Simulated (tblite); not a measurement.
Run report: C$_{7}$H$_{13}$Ga, geometry relaxation (part 1 of 4)

The run: geometry relaxation of C$_{7}$H$_{13}$Ga, SMILES CCC[C]([GaH2])=C1CC1. Method and program: GFN2-xTB geometry optimisation, gas phase (tblite 0.8.0).

It belongs to a series of runs on one base structure; here: H on C replaced by nPr.

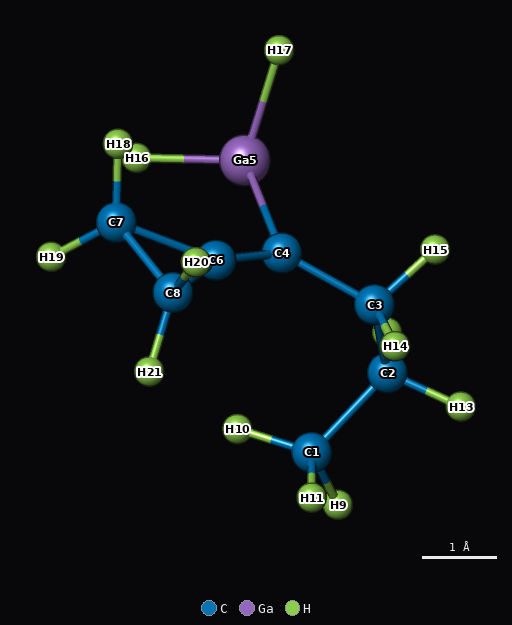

**Figure 1.** The structure as given in the input (ball-and-stick view, seen at a tilt; atoms are numbered from 1 in the order of the input). Sticks mark near contacts. Bond lengths as drawn: C–C 1.34 to 1.53 Å, C–Ga 2.14 Å, C–H 1.10 to 1.13 Å and Ga–H 1.64 to 1.66 Å.

## Input
```
{"job": {"kind": "relax", "xc": "GFN2-xTB", "basis": "xTB"}, "charge": 0, "multiplicity": 1}
C     -2.338600    -0.589900     0.545100
C     -2.114000     0.214400    -0.702700
C     -0.711700     0.031600    -1.290600
C      0.366900     0.429800    -0.406100
Ga     0.413700     2.448700     0.299600
C      1.333400    -0.386700     0.025800
C      2.575300    -0.403500     0.893700
C      2.112100    -1.631900     0.171400
H     -3.446200    -0.520800     0.755300
H     -1.826300    -0.221300     1.451900
H     -2.165800    -1.678000     0.367600
H     -2.337200     1.269200    -0.493100
H     -2.838800    -0.104900    -1.472900
H     -0.658400    -0.984000    -1.718800
H     -0.722200     0.727600    -2.179300
H      0.720200     2.869500     1.858500
H      1.454500     3.196700    -0.754800
H      3.377000     0.213800     0.473000
H      2.415300    -0.462600     1.998100
H      2.809400    -1.990100    -0.602300
H      1.572600    -2.410700     0.780100
```

The first line tells a small driver script what to run in tblite; the rest is the geometry in Å.

Hardware: 1 CPU thread, shared host.

Launch command:
```bash
OMP_NUM_THREADS=1 python <driver script> task.json out
```

## What the program printed
```
step      E/eV     max force
  0    -617.34941    2.653
  1    -617.62217    1.501
  2    -617.73089    1.561
  3    -617.83262    0.930
  4    -617.95811    0.750
  5    -618.00456    0.561
  6    -618.04364    0.359
  7    -618.06395    0.360
  8    -618.07993    0.309
  9    -618.09161    0.240
 10    -618.10010    0.186
 11    -618.10522    0.153
 12    -618.10918    0.135
 13    -618.11314    0.160
 14    -618.11769    0.204
 15    -618.12308    0.204
 16    -618.12910    0.165
 17    -618.13504    0.150
 18    -618.14032    0.154
 19    -618.14491    0.173
 20    -618.14915    0.180
 21    -618.15315    0.155
 22    -618.15699    0.140
 23    -618.16081    0.136
 24    -618.16457    0.139
 25    -618.16813    0.136
 26    -618.17140    0.122
 27    -618.17445    0.121
 28    -618.17741    0.127
 29    -618.18047    0.129
 30    -618.18391    0.150
 31    -618.18797    0.161
 32    -618.19243    0.144
 33    -618.19668    0.166
 34    -618.20042    0.138
 35    -618.20394    0.161
 36    -618.20764    0.165
 37    -618.21151    0.148
 38    -618.21570    0.159
 39    -618.22073    0.208
 40    -618.22694    0.254
 41    -618.23339    0.233
 42    -618.23844    0.160
 43    -618.24178    0.141
 44    -618.24460    0.151
 45    -618.24825    0.145
 46    -618.25240    0.170
 47    -618.25376    0.180
 48    -618.25833    0.131
 49    -618.26021    0.102
 50    -618.26265    0.085
 51    -618.26410    0.089
 52    -618.26589    0.096
 53    -618.26737    0.105
 54    -618.26906    0.083
 55    -618.27092    0.105
 56    -618.27309    0.117
 57    -618.27516    0.105
 58    -618.27702    0.126
 59    -618.27889    0.125
 60    -618.28106    0.112
 61    -618.28332    0.118
 62    -618.28510    0.083
 63    -618.28624    0.063
 64    -618.28714    0.070
 65    -618.28808    0.080
 66    -618.28907    0.073
 67    -618.28993    0.060
 68    -618.29062    0.060
 69    -618.29128    0.064
 70    -618.29200    0.058
 71    -618.29282    0.065
 72    -618.29357    0.061
 73    -618.29432    0.062
 74    -618.29520    0.063
 75    -618.29638    0.076
 76    -618.29785    0.089
 77    -618.29957    0.100
 78    -618.30136    0.099
 79    -618.30318    0.104
 80    -618.30480    0.104
 81    -618.30626    0.100
 82    -618.30751    0.083
 83    -618.30893    0.083
 84    -618.31027    0.085
 85    -618.31170    0.087
 86    -618.31263    0.066
 87    -618.31321    0.051
 88    -618.31359    0.041
 89    -618.31406    0.049
 90    -618.31442    0.045
 91    -618.31475    0.035
 92    -618.31498    0.026
 93    -618.31516    0.027
 94    -618.31529    0.027
 95    -618.31541    0.025
 96    -618.31554    0.024
 97    -618.31569    0.023
 98    -618.31586    0.027
 99    -618.31605    0.027
100    -618.31626    0.029
101    -618.31648    0.030
102    -618.31670    0.024
103    -618.31689    0.024
104    -618.31706    0.029
105    -618.31725    0.038
106    -618.31748    0.037
107    -618.31775    0.051
108    -618.31801    0.053
109    -618.31826    0.037
110    -618.31850    0.043
111    -618.31870    0.031
112    -618.31887    0.027
113    -618.31904    0.027
114    -618.31924    0.031
115    -618.31940    0.027
116    -618.31954    0.024
117    -618.31967    0.024
118    -618.31983    0.028
119    -618.31999    0.030
120    -618.32014    0.021
121    -618.32026    0.023
122    -618.32037    0.024
123    -618.32049    0.026
124    -618.32061    0.028
125    -618.32072    0.026
126    -618.32082    0.022
127    -618.32093    0.027
128    -618.32105    0.023
129    -618.32115    0.022
130    -618.32124    0.019
131    -618.32133    0.023
132    -618.32145    0.026
133    -618.32161    0.026
134    -618.32176    0.030
135    -618.32189    0.024
136    -618.32199    0.023
137    -618.32206    0.015
138    -618.32210    0.012
139    -618.32211    0.009
```

## Trajectory as extended XYZ (Å, eV, eV/Å), 39 of the 140 frames kept, from step=0 to step=139
```
21
Properties=species:S:1:pos:R:3:forces:R:3 step=0 energy=-617.34941
C    -2.3386   -0.5899    0.5451   -1.7650  -0.8820   0.7300
C    -2.1140    0.2144   -0.7027   -0.0340  -0.1250  -0.3700
C    -0.7117    0.0316   -1.2906   -1.4580   0.3360  -2.1910
C     0.3669    0.4298   -0.4061    1.5660  -0.4110   1.7390
Ga    0.4137    2.4487    0.2996    0.9970  -0.9820  -0.2600
C     1.3334   -0.3867    0.0258    0.1560   0.9220   0.3040
C     2.5753   -0.4035    0.8937   -1.2860   0.4890   0.6430
C     2.1121   -1.6319    0.1714   -0.2860  -0.8040  -0.3230
H    -3.4462   -0.5208    0.7553    0.9360  -0.0810   0.1090
H    -1.8263   -0.2213    1.4519    0.0760  -0.2630  -0.6790
H    -2.1658   -1.6780    0.3676    0.2660   0.8890   0.2650
H    -2.3372    1.2692   -0.4931    0.2740   0.1850   0.0340
H    -2.8388   -0.1049   -1.4729    0.1810   0.0770   0.2430
H    -0.6584   -0.9840   -1.7188    0.3150   0.1420   0.3950
H    -0.7222    0.7276   -2.1793    0.2930  -0.4290   0.3880
H     0.7202    2.8695    1.8585   -0.2740   0.0350  -0.2790
H     1.4545    3.1967   -0.7548   -0.3760   0.2780   0.2050
H     3.3770    0.2138    0.4730   -0.0990  -0.5540   0.5920
H     2.4153   -0.4626    1.9981    0.4460   0.6040  -1.0050
H     2.8094   -1.9901   -0.6023   -0.8440  -0.0670   0.1990
H     1.5726   -2.4107    0.7801    0.9170   0.6420  -0.7400
21
Properties=species:S:1:pos:R:3:forces:R:3 step=4 energy=-617.95811
C    -2.3940   -0.6044    0.5502   -0.0390   0.0340  -0.1320
C    -2.1312    0.2076   -0.7047    0.0730   0.1530  -0.3190
C    -0.7370    0.0440   -1.3262   -0.0030  -0.0330   0.0700
C     0.3565    0.4157   -0.3470   -0.6190   0.3330  -0.2620
Ga    0.5403    2.3387    0.2827    0.5000  -0.0950   0.2030
C     1.3407   -0.3534    0.0462   -0.0780  -0.3500  -0.0950
C     2.5182   -0.3784    0.9036    0.1360  -0.1080   0.1370
C     2.0916   -1.6153    0.1499   -0.1230  -0.0060   0.0140
H    -3.4499   -0.5291    0.7915   -0.0550  -0.0800   0.1290
H    -1.8180   -0.2474    1.3908    0.2250   0.1970   0.2050
H    -2.1375   -1.6415    0.3913   -0.0040  -0.2710  -0.0700
H    -2.3037    1.2748   -0.4898    0.0690   0.0050   0.0280
H    -2.8489   -0.0995   -1.4652   -0.1680   0.0780  -0.0770
H    -0.6251   -0.9808   -1.6915    0.1040  -0.0040   0.0720
H    -0.6892    0.7256   -2.1981    0.0990  -0.2050   0.2480
H     0.6836    2.8712    1.8166   -0.1790  -0.0800  -0.2970
H     1.4065    3.2329   -0.7318   -0.1980   0.1850   0.0400
H     3.3691    0.1527    0.5411    0.5910   0.2340  -0.1350
H     2.4446   -0.3978    1.9693   -0.1570   0.1250   0.4960
H     2.7389   -2.0049   -0.6143   -0.0510   0.1070  -0.3840
H     1.6356   -2.3938    0.7349   -0.1230  -0.2180   0.1290
21
Properties=species:S:1:pos:R:3:forces:R:3 step=7 energy=-618.06395
C    -2.4006   -0.6035    0.5413    0.1050  -0.0580   0.0770
C    -2.1402    0.2129   -0.7230   -0.1200  -0.0760   0.0650
C    -0.7446    0.0393   -1.3240   -0.0850  -0.1000   0.0010
C     0.3199    0.4216   -0.3387    0.3350  -0.0980   0.0900
Ga    0.6406    2.2902    0.2957    0.1440   0.1640   0.0520
C     1.3204   -0.3556    0.0429    0.1200  -0.0210   0.1610
C     2.5179   -0.3722    0.9122    0.0400   0.0300  -0.0350
C     2.0765   -1.6087    0.1441    0.0110  -0.1200   0.1100
H    -3.4585   -0.5398    0.8173    0.2680  -0.0430  -0.0500
H    -1.7998   -0.2411    1.3770   -0.0070   0.1110  -0.0500
H    -2.1302   -1.6489    0.3932   -0.1260   0.0340  -0.0940
H    -2.2840    1.2781   -0.4875   -0.0260   0.0100  -0.0440
H    -2.8718   -0.0878   -1.4732   -0.0960   0.1300  -0.0870
H    -0.6024   -0.9835   -1.6745   -0.0130  -0.1210   0.0280
H    -0.6670    0.7113   -2.1917    0.0080  -0.0810   0.0480
H     0.6511    2.8634    1.7724   -0.0750  -0.0550  -0.0070
H     1.3674    3.2668   -0.7191   -0.0710   0.1400  -0.0290
H     3.4082    0.1414    0.5614   -0.0280  -0.0180  -0.0310
H     2.4393   -0.3614    1.9975   -0.1470  -0.0520  -0.1780
H     2.7022   -1.9958   -0.6534   -0.1270   0.2680  -0.0690
H     1.6467   -2.4096    0.7297   -0.1080  -0.0440   0.0410
21
Properties=species:S:1:pos:R:3:forces:R:3 step=11 energy=-618.10522
C    -2.3869   -0.6065    0.5402   -0.0370   0.0200  -0.0520
C    -2.1510    0.2087   -0.7257    0.1180   0.0390  -0.0380
C    -0.7464    0.0229   -1.3121    0.0810  -0.0030   0.0090
C     0.3386    0.4178   -0.3338   -0.0740   0.0630  -0.0610
Ga    0.6957    2.2914    0.2991   -0.0800   0.0040  -0.1070
C     1.3263   -0.3634    0.0619   -0.0480  -0.0090  -0.0180
C     2.5285   -0.3745    0.9113   -0.0060  -0.0770   0.0120
C     2.0725   -1.6189    0.1598   -0.0430   0.0280  -0.0080
H    -3.4330   -0.5493    0.8250   -0.0820   0.0260   0.0590
H    -1.7878   -0.2222    1.3656    0.0790  -0.0340  -0.0600
H    -2.1418   -1.6529    0.3787    0.0720  -0.0090  -0.0150
H    -2.2818    1.2769   -0.4930   -0.0040  -0.0140   0.0070
H    -2.8926   -0.0627   -1.4846    0.0770   0.0190   0.0650
H    -0.5993   -1.0032   -1.6601   -0.0500  -0.0280   0.1000
H    -0.6581    0.6903   -2.1811    0.0030  -0.0780   0.0030
H     0.6263    2.8539    1.7636   -0.0180  -0.0070   0.1040
H     1.3422    3.3074   -0.7208   -0.0090   0.1480  -0.0370
H     3.4205    0.1348    0.5624    0.0030  -0.0370  -0.0120
H     2.4147   -0.3570    1.9871    0.0030  -0.0300   0.0550
H     2.6685   -1.9521   -0.6791   -0.0400   0.0000  -0.0040
H     1.6359   -2.4246    0.7352    0.0530  -0.0200  -0.0040
21
Properties=species:S:1:pos:R:3:forces:R:3 step=15 energy=-618.12308
C    -2.3858   -0.6054    0.5323    0.0630  -0.0120   0.0640
C    -2.1366    0.2140   -0.7270   -0.1350   0.0090   0.0630
C    -0.7353    0.0124   -1.3057   -0.1090   0.0040  -0.0230
C     0.3454    0.4259   -0.3412    0.0700  -0.0030   0.0270
Ga    0.6970    2.3057    0.2767   -0.0660   0.1710   0.0890
C     1.3187   -0.3637    0.0728   -0.0120   0.0440   0.0500
C     2.5280   -0.3881    0.9148   -0.0490   0.0720   0.0190
C     2.0583   -1.6217    0.1627   -0.0140  -0.0340  -0.0390
H    -3.4309   -0.5459    0.8394    0.1150   0.0220  -0.0480
H    -1.7631   -0.2246    1.3414    0.0160  -0.0410   0.0440
H    -2.1316   -1.6511    0.3667   -0.0330   0.0310  -0.0130
H    -2.2782    1.2778   -0.4930    0.0860   0.0890   0.0390
H    -2.8814   -0.0471   -1.4794    0.0020  -0.0560  -0.1130
H    -0.6096   -1.0251   -1.6242    0.0420  -0.0280   0.0560
H    -0.6510    0.6601   -2.1845    0.0360  -0.0410  -0.1290
H     0.6104    2.8433    1.7824    0.0120  -0.0740  -0.1440
H     1.3254    3.3692   -0.7305   -0.0650   0.0430   0.0470
H     3.4215    0.1173    0.5618   -0.0170  -0.0380   0.0340
H     2.4053   -0.3661    1.9904    0.0590  -0.0410   0.0180
H     2.6405   -1.9316   -0.6928    0.0050  -0.0860  -0.0300
H     1.6441   -2.4384    0.7366   -0.0070  -0.0320  -0.0120
21
Properties=species:S:1:pos:R:3:forces:R:3 step=18 energy=-618.14032
C    -2.3757   -0.6040    0.5312    0.1000   0.0530  -0.0330
C    -2.1355    0.2238   -0.7238    0.0370   0.0120  -0.0630
C    -0.7363    0.0041   -1.3032    0.0980   0.0360   0.0530
C     0.3540    0.4407   -0.3495   -0.0110   0.0340   0.0090
Ga    0.6810    2.3473    0.2638   -0.0420  -0.0680  -0.0680
C     1.3073   -0.3602    0.0895   -0.0040   0.0400   0.0160
C     2.5203   -0.3961    0.9221    0.0320  -0.0690  -0.0300
C     2.0399   -1.6272    0.1592    0.0560   0.0520   0.0620
H    -3.4147   -0.5375    0.8489    0.0690   0.0030   0.0080
H    -1.7314   -0.2349    1.3262   -0.0020  -0.0060   0.1220
H    -2.1240   -1.6468    0.3518   -0.0720  -0.0170  -0.0180
H    -2.2606    1.2920   -0.4860    0.0320  -0.0220  -0.0070
H    -2.8669   -0.0404   -1.4890   -0.0760   0.0180  -0.0130
H    -0.6149   -1.0497   -1.5746    0.0390   0.0660   0.0210
H    -0.6388    0.6174   -2.2072   -0.0250  -0.0820  -0.0580
H     0.5966    2.8204    1.7807    0.0110   0.0000  -0.0700
H     1.2968    3.4427   -0.7325   -0.1130  -0.0210   0.1030
H     3.4221    0.0948    0.5653   -0.0810  -0.0090   0.0690
H     2.4069   -0.3843    2.0021    0.0620  -0.0480  -0.1080
H     2.6129   -1.9275   -0.7109   -0.0560  -0.0280   0.0730
H     1.6521   -2.4577    0.7355   -0.0570   0.0560  -0.0670
21
Properties=species:S:1:pos:R:3:forces:R:3 step=22 energy=-618.15699
C    -2.3508   -0.5953    0.5269   -0.0490  -0.0320   0.0330
C    -2.1241    0.2340   -0.7313    0.0510  -0.0180   0.0630
C    -0.7235    0.0023   -1.2999   -0.0190  -0.0420  -0.0790
C     0.3620    0.4600   -0.3536    0.0330  -0.0500  -0.0360
Ga    0.6597    2.3677    0.2397   -0.0330  -0.0500   0.0200
C     1.2985   -0.3507    0.1066    0.0510   0.0010  -0.0220
C     2.5184   -0.4120    0.9253    0.0130   0.0510   0.0270
C     2.0255   -1.6256    0.1620   -0.0960  -0.0300  -0.0640
H    -3.3839   -0.5268    0.8597   -0.0120   0.0620   0.0060
H    -1.7032   -0.2466    1.3331    0.0010  -0.0190  -0.0670
H    -2.1309   -1.6440    0.3345    0.0230   0.0220   0.0000
H    -2.2378    1.3010   -0.4838   -0.0020   0.0050  -0.0490
H    -2.8661   -0.0273   -1.4944    0.0600   0.0540   0.1140
H    -0.6070   -1.0602   -1.5249    0.0680  -0.0440  -0.0150
H    -0.6304    0.5615   -2.2382    0.0290   0.0200   0.0010
H     0.5858    2.8000    1.7621    0.0030   0.0230  -0.0010
H     1.2419    3.5055   -0.7111   -0.0950  -0.0030   0.0200
H     3.4168    0.0787    0.5786    0.0850   0.0730  -0.0540
H     2.4204   -0.4116    2.0010   -0.0070  -0.0460   0.0960
H     2.5778   -1.9294   -0.7165    0.0210   0.0030  -0.0390
H     1.6420   -2.4643    0.7238   -0.1270   0.0200   0.0460
21
Properties=species:S:1:pos:R:3:forces:R:3 step=26 energy=-618.17140
C    -2.3336   -0.5905    0.5277    0.0030   0.0260   0.0030
C    -2.0985    0.2411   -0.7260   -0.0250   0.0110  -0.0190
C    -0.7072   -0.0114   -1.3083    0.0240  -0.0420   0.0450
C     0.3776    0.4681   -0.3711    0.0220   0.0180  -0.0380
Ga    0.6268    2.3751    0.2211   -0.0010   0.0310   0.0830
C     1.3020   -0.3387    0.1171    0.0010   0.0140  -0.0210
C     2.5229   -0.4230    0.9322   -0.0010  -0.0400  -0.0170
C     1.9987   -1.6270    0.1566    0.1060   0.0240   0.0510
H    -3.3599   -0.4994    0.8722   -0.0460   0.0370  -0.0030
H    -1.6725   -0.2622    1.3282    0.0580  -0.0060   0.0040
H    -2.1339   -1.6390    0.3177   -0.0040  -0.0120   0.0350
H    -2.2126    1.3110   -0.4922    0.1050   0.0320   0.0470
H    -2.8542   -0.0030   -1.4739   -0.0220  -0.0600  -0.0620
H    -0.5829   -1.0818   -1.4839    0.0000  -0.0520  -0.0850
H    -0.6167    0.5108   -2.2678    0.0160   0.0240   0.0400
H     0.5762    2.7868    1.7469   -0.0150   0.0030   0.0480
H     1.1601    3.5649   -0.6853   -0.0870  -0.0020  -0.0530
H     3.4229    0.0762    0.5818   -0.0700  -0.0930   0.0350
H     2.4334   -0.4512    2.0128    0.0040   0.0320  -0.0810
H     2.5456   -1.9306   -0.7271   -0.0290  -0.0290   0.0100
H     1.5968   -2.4594    0.7207   -0.0390   0.0840  -0.0240
```

Time and hardware: the GFN2-xTB geometry optimisation behind this (21 atoms in its input) took 1.2 s (wall time) on one thread of Arm Neoverse V1, with a peak memory of 0.18 GiB. The machine was shared, so the time is rough.
